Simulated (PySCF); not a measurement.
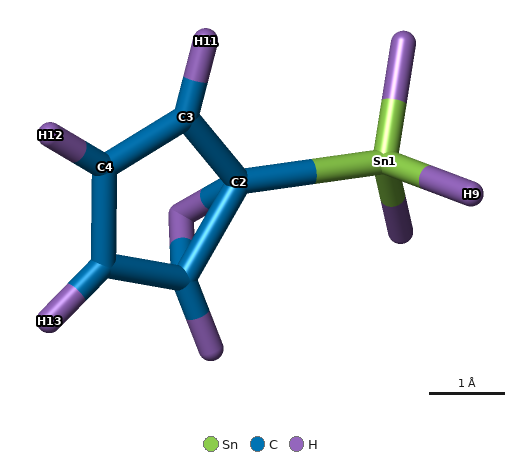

Fig. 1: The structure as given in the input (stick view, seen at a tilt; atoms are numbered from 1 in the order of the input). Sticks mark near contacts. Bond lengths as drawn: C–C 1.38 to 1.50 Å, C–H 1.07 to 1.28 Å, C–Sn 2.11 Å and H–Sn 1.65 to 1.66 Å.

## Saddle-point search, with input and output: C5H8Sn

The run: saddle-point search of C5H8Sn. Method and program: B3LYP-D3(BJ)/def2-SVP saddle search from the GFN2-xTB point and Hessian, gas phase (PySCF 2.14.0).

## What the program printed
```
step      E/eV     max force
  0    -11142.46631   1.0104
  1    -11142.63135   0.2886
  2    -11142.63940   0.0544
  3    -11142.63958   0.0354
  4    -11142.63964   0.0292
  5    -11142.63952   0.0504
  6    -11142.63974   0.0024
```

## Trajectory as extended XYZ (Å, eV, eV/Å), 7 frames, from step=0 to step=6
```
14
Properties=species:S:1:pos:R:3:forces:R:3 step=0 energy=-11142.46631
Sn    2.2230    0.6644   -0.4003   -0.2370  -0.1610  -0.0240
C     0.2081    0.0696   -0.1776    0.4480  -0.1390   0.4100
C    -0.9393    0.8320   -0.4482    0.1920   0.2370  -0.3010
C    -2.0401    0.2178    0.1183   -0.4070   0.1640   0.2880
C    -1.6469   -0.9365    0.7847   -0.4150  -0.2790   0.1300
C    -0.2742   -1.1000    0.6302    0.2950   0.4390   0.2490
H     3.1941   -0.6785   -0.5264    0.4530  -0.7860  -0.0590
H     2.4165    1.5809   -1.7652    0.0030   0.5320  -0.8160
H     2.7522    1.5479    0.8945    0.2130   0.5260   0.8360
H     0.0346   -1.1186   -0.6147    0.0150  -0.3670  -0.5880
H    -0.9441    1.7431   -1.0179   -0.0320   0.4400  -0.3890
H    -3.0511    0.5779    0.0504   -0.5730   0.1610  -0.0770
H    -2.2945   -1.6057    1.3212   -0.3360  -0.4030   0.2310
H     0.3618   -1.7942    1.1510    0.3820  -0.3640   0.1100
14
Properties=species:S:1:pos:R:3:forces:R:3 step=1 energy=-11142.63135
Sn    2.2529    0.6704   -0.4020    0.1410   0.0040  -0.0440
C     0.2126    0.0722   -0.1562    0.2670  -0.0960   0.0530
C    -0.9398    0.8300   -0.4610    0.0700   0.1860  -0.1260
C    -2.0536    0.2257    0.1229   -0.2050   0.0740   0.0540
C    -1.6649   -0.9325    0.8012   -0.1630  -0.1180   0.1120
C    -0.2766   -1.0843    0.6599    0.1860   0.0710   0.0070
H     3.2302   -0.7385   -0.5958   -0.0480   0.0380   0.0080
H     2.3830    1.6703   -1.7951   -0.0290  -0.0220   0.0260
H     2.7950    1.5371    0.9811   -0.0270  -0.0090   0.0020
H     0.0334   -1.1476   -0.6086   -0.0040  -0.0360  -0.0600
H    -0.9481    1.7257   -1.0748   -0.0060   0.1060  -0.1090
H    -3.0767    0.5783    0.0251   -0.1710   0.0430  -0.0270
H    -2.3184   -1.6178    1.3301   -0.1130  -0.1320   0.0670
H     0.3710   -1.7890    1.1732    0.1030  -0.1080   0.0370
14
Properties=species:S:1:pos:R:3:forces:R:3 step=2 energy=-11142.63940
Sn    2.2647    0.6716   -0.4034   -0.0140   0.0090  -0.0090
C     0.2232    0.0713   -0.1473   -0.0350  -0.0080  -0.0090
C    -0.9317    0.8341   -0.4608    0.0210   0.0410  -0.0290
C    -2.0546    0.2332    0.1266   -0.0410   0.0040  -0.0110
C    -1.6701   -0.9306    0.8091   -0.0160  -0.0140   0.0180
C    -0.2739   -1.0816    0.6703    0.0410  -0.0290   0.0010
H     3.2333   -0.7334   -0.6101    0.0120  -0.0140  -0.0040
H     2.3588    1.6773   -1.7911    0.0040   0.0020   0.0000
H     2.7955    1.5302    0.9860    0.0080   0.0080   0.0120
H     0.0314   -1.1518   -0.6011    0.0020   0.0040   0.0070
H    -0.9393    1.7220   -1.0945    0.0050  -0.0200   0.0260
H    -3.0829    0.5835    0.0157    0.0150  -0.0060   0.0010
H    -2.3298   -1.6277    1.3256    0.0090   0.0130  -0.0030
H     0.3753   -1.7981    1.1750   -0.0100   0.0110   0.0010
14
Properties=species:S:1:pos:R:3:forces:R:3 step=3 energy=-11142.63958
Sn    2.2642    0.6720   -0.4041   -0.0050  -0.0080   0.0020
C     0.2221    0.0687   -0.1482    0.0070   0.0090   0.0090
C    -0.9317    0.8320   -0.4647   -0.0030  -0.0290   0.0150
C    -2.0560    0.2315    0.1222    0.0150  -0.0010   0.0050
C    -1.6712   -0.9296    0.8103    0.0090   0.0080  -0.0120
C    -0.2742   -1.0817    0.6737   -0.0250   0.0250   0.0010
H     3.2352   -0.7314   -0.6249   -0.0020   0.0030   0.0000
H     2.3556    1.6877   -1.7846    0.0000   0.0020  -0.0010
H     2.8012    1.5213    0.9902   -0.0010  -0.0020   0.0000
H     0.0329   -1.1542   -0.5970    0.0020  -0.0070  -0.0150
H    -0.9367    1.7201   -1.0957    0.0000   0.0100  -0.0120
H    -3.0837    0.5812    0.0096   -0.0030   0.0000   0.0000
H    -2.3314   -1.6233    1.3295   -0.0030  -0.0050   0.0050
H     0.3736   -1.7945    1.1836    0.0090  -0.0080   0.0020
14
Properties=species:S:1:pos:R:3:forces:R:3 step=4 energy=-11142.63964
Sn    2.2636    0.6714   -0.4042    0.0020   0.0020   0.0070
C     0.2212    0.0706   -0.1514   -0.0090  -0.0100  -0.0060
C    -0.9345    0.8294   -0.4706    0.0010   0.0250  -0.0150
C    -2.0569    0.2302    0.1205   -0.0010   0.0010  -0.0040
C    -1.6697   -0.9270    0.8132    0.0000   0.0010   0.0030
C    -0.2729   -1.0768    0.6754    0.0130  -0.0140  -0.0010
H     3.2293   -0.7329   -0.6374    0.0030  -0.0040  -0.0020
H     2.3608    1.7011   -1.7734   -0.0030   0.0030  -0.0060
H     2.8032    1.5037    0.9994   -0.0010   0.0000   0.0000
H     0.0336   -1.1562   -0.5964    0.0000   0.0090   0.0130
H    -0.9421    1.7145   -1.1077    0.0010  -0.0170   0.0130
H    -3.0855    0.5775    0.0072    0.0010   0.0000   0.0000
H    -2.3276   -1.6191    1.3379   -0.0010  -0.0010  -0.0020
H     0.3776   -1.7864    1.1876   -0.0060   0.0040  -0.0010
14
Properties=species:S:1:pos:R:3:forces:R:3 step=5 energy=-11142.63952
Sn    2.2642    0.6705   -0.4046    0.0140   0.0130  -0.0320
C     0.2235    0.0630   -0.1491    0.0010   0.0090   0.0060
C    -0.9297    0.8184   -0.4866   -0.0040  -0.0350   0.0240
C    -2.0563    0.2282    0.1069    0.0250  -0.0110   0.0110
C    -1.6731   -0.9185    0.8204    0.0040   0.0080  -0.0170
C    -0.2751   -1.0717    0.6927   -0.0230   0.0200   0.0070
H     3.2357   -0.7203   -0.7072   -0.0210   0.0300   0.0080
H     2.3307    1.7533   -1.7395    0.0030  -0.0330   0.0380
H     2.8200    1.4535    1.0223   -0.0010  -0.0090  -0.0150
H     0.0392   -1.1691   -0.5748   -0.0040  -0.0070  -0.0110
H    -0.9318    1.6940   -1.1352   -0.0020   0.0060  -0.0080
H    -3.0841    0.5741   -0.0172    0.0020  -0.0010   0.0000
H    -2.3349   -1.6025    1.3515    0.0070   0.0080  -0.0070
H     0.3717   -1.7730    1.2206   -0.0020   0.0020  -0.0050
14
Properties=species:S:1:pos:R:3:forces:R:3 step=6 energy=-11142.63974
Sn    2.2638    0.6715   -0.4043   -0.0020  -0.0010   0.0000
C     0.2223    0.0681   -0.1490    0.0000   0.0010   0.0000
C    -0.9320    0.8272   -0.4727   -0.0010  -0.0010   0.0010
C    -2.0562    0.2301    0.1174    0.0020   0.0000   0.0000
C    -1.6712   -0.9256    0.8140    0.0010   0.0000   0.0000
C    -0.2741   -1.0768    0.6799   -0.0020   0.0000   0.0000
H     3.2326   -0.7282   -0.6526    0.0010  -0.0020   0.0000
H     2.3503    1.7103   -1.7678    0.0000   0.0010  -0.0010
H     2.8078    1.4957    1.0021    0.0010   0.0010   0.0020
H     0.0350   -1.1591   -0.5904    0.0000   0.0000   0.0010
H    -0.9372    1.7105   -1.1112    0.0000   0.0000  -0.0010
H    -3.0843    0.5779    0.0011    0.0010   0.0000   0.0000
H    -2.3311   -1.6162    1.3381    0.0010   0.0000   0.0000
H     0.3744   -1.7855    1.1954    0.0000  -0.0010   0.0000
```

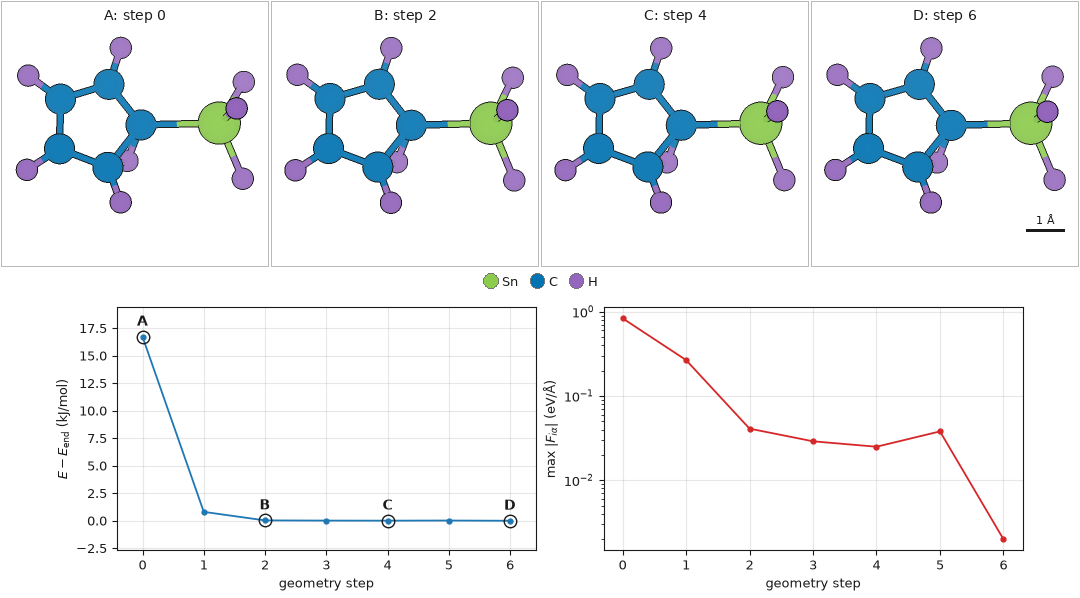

Fig. 2: Frames of the saddle-point search (ball-and-stick view, seen at a tilt) above the curves, on which the letters mark them (steps are counted from 0).

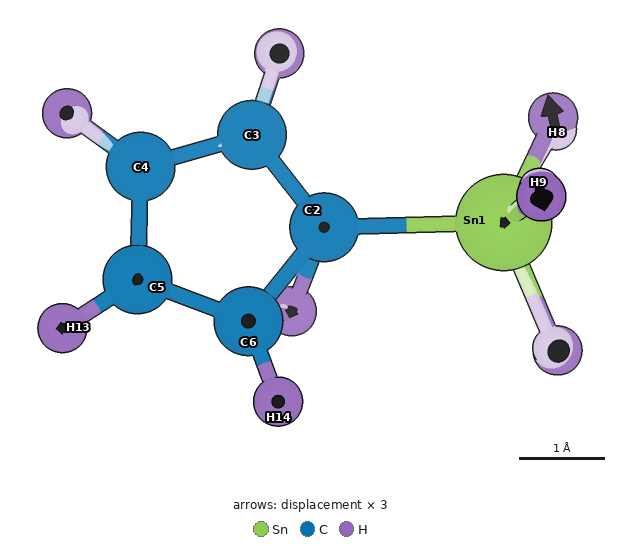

Fig. 3: Start (faint) and end (solid) with the displacements as black arrows, magnified 3 times (ball-and-stick view, seen at a tilt). The two geometries are laid on each other by the best rigid fit. After 6 geometry steps the energy has fallen by 16.7 kJ/mol. The largest force component goes from 0.84 to 0.002 eV/Å. The largest moves after the best rigid fit, 0.15 Å, are those of H7 and H8. Largest moves by element: H 0.15 Å, C 0.05 Å, Sn 0.04 Å. Distances before and after: Sn1–H9 1.654 → 1.718 Å, Sn1–H7 1.662 → 1.720 Å, C2–H10 1.278 → 1.318 Å, Sn1–C2 2.113 → 2.144 Å. Among the angles that change: C2–Sn1–H8 110.7° → 108.2°, H10–C6–H14 108.5° → 106.1°, C2–H10–C6 71.8° → 69.5°. (Atoms are counted from 1 in the order of the input.)

This output came from the following input.

## Input
```
{"job": {"xc": "B3LYP", "basis": "def2-SVP", "kind": "refine"}, "charge": 0, "multiplicity": 1}
Sn     2.222961     0.664441    -0.400273
C      0.208064     0.069573    -0.177618
C     -0.939292     0.831957    -0.448164
C     -2.040093     0.217793     0.118320
C     -1.646913    -0.936505     0.784730
C     -0.274151    -1.100028     0.630188
H      3.194098    -0.678475    -0.526398
H      2.416493     1.580947    -1.765200
H      2.752242     1.547940     0.894476
H      0.034562    -1.118605    -0.614715
H     -0.944131     1.743064    -1.017934
H     -3.051128     0.577857     0.050372
H     -2.294488    -1.605735     1.321245
H      0.361775    -1.794225     1.150970
```

The first line tells a small driver script what to run in PySCF; the rest is the geometry in Å.

Command:
```bash
OMP_NUM_THREADS=1 python <driver script> task.json out
```

## Key numbers

| quantity | value |
| --- | --- |
| outcome | converged |
| total energy | −409.484461 hartree |
| hardware | 1 CPU thread, shared host |
| wall time | 72 s |
| peak memory | 0.66 GiB |

Hardware: one thread of Arm Neoverse V2. The machine was shared with other jobs.
